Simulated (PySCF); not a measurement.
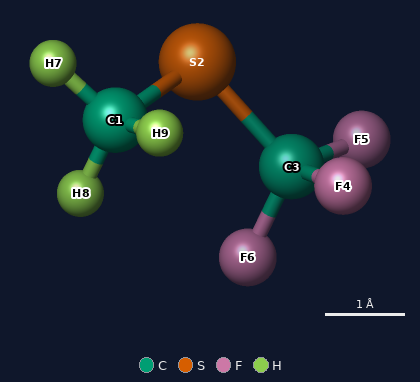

Figure 1. The input geometry (ball-and-stick view, seen at a tilt; atoms are numbered from 1 in the order of the input). Bond lengths as drawn: C–F 1.33 to 1.34 Å, C–H 1.09 Å and C–S 1.80 to 1.81 Å.

**Run report: C2H3F3S, frequency calculation**

C2H3F3S, SMILES CSC(F)(F)F, computed with PBE0/pcSseg-1 displacements along normal modes, gas phase (PySCF 2.14.0).

The input sets isotopic masses.

## Input file
```
{"job": {"xc": "PBE0", "basis": "pcSseg-1", "grid": 2, "temperatures": [250, 400], "kind": "vib", "mass_numbers": [12, 32, 12, 19, 19, 19, 1, 1, 1]}, "charge": 0, "multiplicity": 1}
C     -2.276885    -0.248755     1.442701
S     -0.549320    -0.739925     1.666231
C     -0.086567    -0.859644    -0.071799
F     -0.811182    -1.765711    -0.739963
F      1.193327    -1.218185    -0.144421
F     -0.232507     0.298617    -0.727305
H     -2.689370    -0.133735     2.448237
H     -2.347888     0.706872     0.917528
H     -2.839463    -1.021758     0.913482
```

The first line tells a small driver script what to run in PySCF; the rest is the geometry in Å.

Run on 1 CPU thread, shared host.

Command:
```bash
OMP_NUM_THREADS=1 python <driver script> task.json out
```

## What the program printed
```
mode    cm-1    km/mol   phi_rrr   E(+)/cm-1  E(-)/cm-1
  1     72.20     1.75      -3.7      14.55      14.95
  2    136.17     0.19      16.7      98.01      95.35
  3    189.00     2.68      33.3      35.83      32.86
  4    334.29     0.16      -0.9      60.19      60.20
  5    353.09     1.34      32.2      64.78      62.36
  6    469.23     3.13     -47.5      82.84      86.17
  7    544.82     1.54       0.2      98.12      98.09
  8    560.78     0.42     -21.0     100.23     101.70
  9    737.57     2.90    -221.4     125.25     140.95
 10    775.55    12.29     -80.4     136.73     142.55
 11    984.98     2.92       0.6     178.67     178.66
 12    993.08    21.12       3.2     179.81     179.90
 13   1152.86   403.68      29.2     208.54     206.42
 14   1179.46   301.55       2.3     212.81     212.64
 15   1227.26   270.31     363.2     234.58     208.43
 16   1354.08    10.48      99.0     247.83     240.48
 17   1458.91     9.16      -2.9     262.67     262.77
 18   1475.91    18.23     -95.8     262.31     269.35
 19   3073.04     9.57   -1058.2     516.83     592.88
 20   3179.54     0.34     257.0     584.53     566.01
 21   3180.43     0.47     934.8     609.26     542.03
```

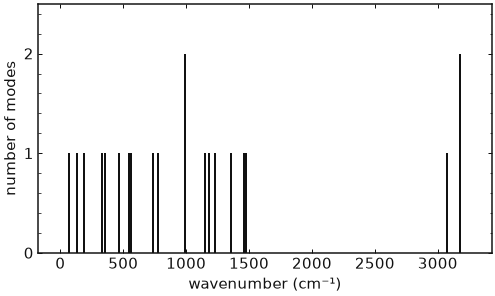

Figure 2. Harmonic vibrational wavenumbers from the force constants; neighbouring modes closer than 14 cm⁻¹ are counted in one stick. 21 modes from 72 to 3180 cm⁻¹, none imaginary.

## Summary

| quantity | value |
| --- | --- |
| outcome | converged |
| wavenumbers, lowest and highest | 72 and 3180 cm⁻¹ |
| wall time | 7.2 min |
| peak memory | 0.63 GiB |

Hardware used: one thread of AMD EPYC 7B13. The machine was shared with other jobs.
